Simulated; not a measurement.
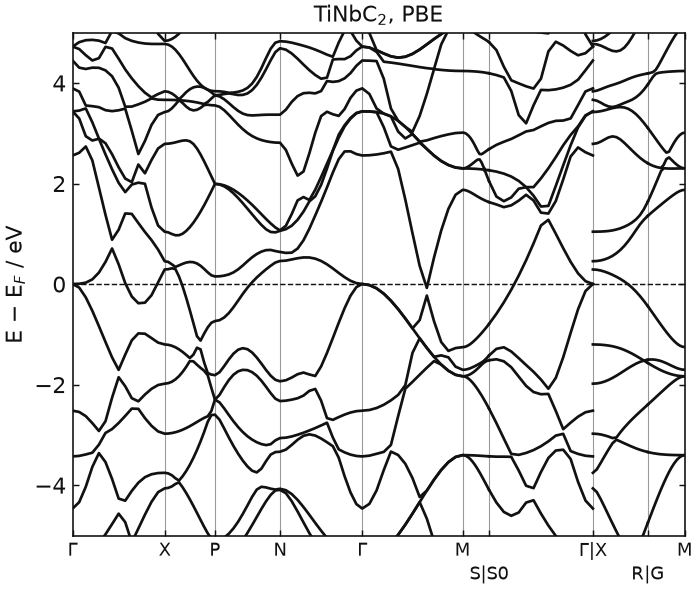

Band structure. Energies are counted from the Fermi level.

Which Bravais lattice do the labels of the path belong to?

Answer. A body-centred tetragonal lattice: the path Γ–X–P–N–Γ–M–S|S0–Γ|X–R|G–M runs through the special points of its Brillouin zone.

Structure: TiNbC2, space group I4mm, 4 atoms in the cell; a = 3.91 Å, b = 3.91 Å, c = 3.91 Å, α = 117.13°, β = 117.13°, γ = 95.05°.

Level of theory: DFT PBE, scalar-relativistic, plane waves, PAW, no spin polarisation, 16×16×16 k mesh, 420 eV cutoff, Gaussian smearing of 0.1 eV.

Is there a gap at the Fermi level?

Answer. A metal: bands cross the Fermi level along this path.

The structure is an invented one, so it need not be a known or stable phase.
